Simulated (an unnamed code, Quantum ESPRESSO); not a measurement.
# 1T-BiTeI, 1 layer: the energy at a withheld member of a series

**Set-up.** Quantum ESPRESSO 7.5, PBE, GBRV ultrasoft. Cell and atoms are first relaxed; each strained cell is then held and the atoms relax in it. A periodic run with 15 Å of vacuum in the starting cell and a dipole correction gives the vacuum levels, and bands follow along a path. The series steps biaxial strain. Energies count from the lowest.

```tsv
biaxial strain	energy (eV)
-4 %	0.0631
-3 %	0.0347
-2 %	0.0151
-1 %	0.0037
0 %	0.0000
1 %	0.0035
2 %	0.0139
3 %	0.0308
```

To predict: What is the energy at 4 %?

**Worked estimate.** The rows at 2 % and 3 % give a slope of (0.0308 − (0.0139))/(3 − (2)) = 0.0169, so a straight line gives 0.0477 eV. A parabola through these and the row at 1 % gives 0.0542 eV.

**Check.** 0.0538 eV. The line misses by −0.0061 and the parabola by +0.0004 eV. The parabola does better.

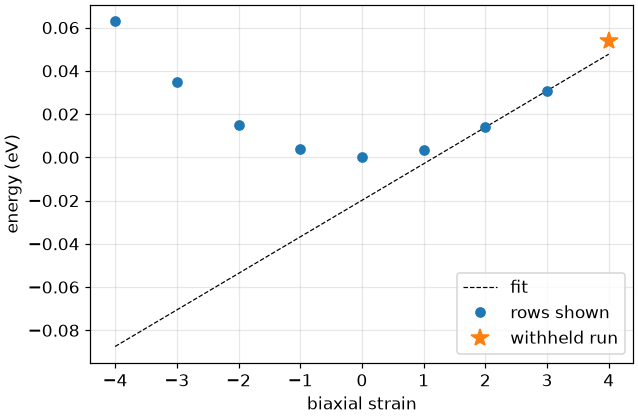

The rows shown, the fit and the withheld run.

**Limits.** Semilocal gaps are too small; the 1×1 cell can't ripple over many cells under compression as a free sheet would. No spin-orbit coupling.

Wall times in the study that this comes from, which may hold more runs than are used here (PBE, BiTeI, 3 atoms), all on 4 MPI ranks of Arm Neoverse V1, shared host:

| program | run | k-mesh | cutoff | runs | wall time |
| --- | --- | --- | --- | --- | --- |
| Quantum ESPRESSO's pw.x | relaxation of atoms | 12×12×1 | 50 Ry | 9 | 44 s to 4.9 min each |
| Quantum ESPRESSO's pw.x | SCF | 12×12×1 | 40 Ry | 9 | 74 to 86 s each |
| Quantum ESPRESSO's pp.x | post-processing | – | – | 9 | 1.2 to 1.4 s each |
| Quantum ESPRESSO's pw.x | bands at fixed density | – | 40 Ry | 9 | 32 to 38 s each |

Each time is that of one step. Some steps read the files of earlier runs, which need not all be listed here.

[Logs are printed without paths, hosts, clocks, repeated set-up lines and the standing remarks that a program may print on its own settings, such as how far it seeks lower states.]
